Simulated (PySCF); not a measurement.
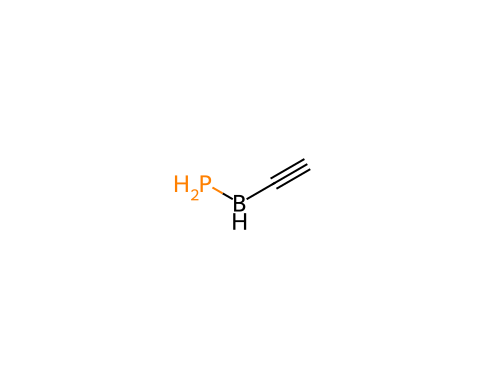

Simulated data, not a measurement (program: PySCF).

A structural formula.

### Write the SMILES.

C#CBP

### What is the molecular formula?

C2H4BP.

### An optimisation with PBE0-D3(BJ)/def2-SVP gave a structure of which point group?

C1.

Timing: the PBE0-D3(BJ)/def2-SVP geometry optimisation behind this (8 atoms in its input) took 21 s of wall time on one thread of Arm Neoverse N1, with a peak memory of 0.33 GiB. The host was shared with other jobs.
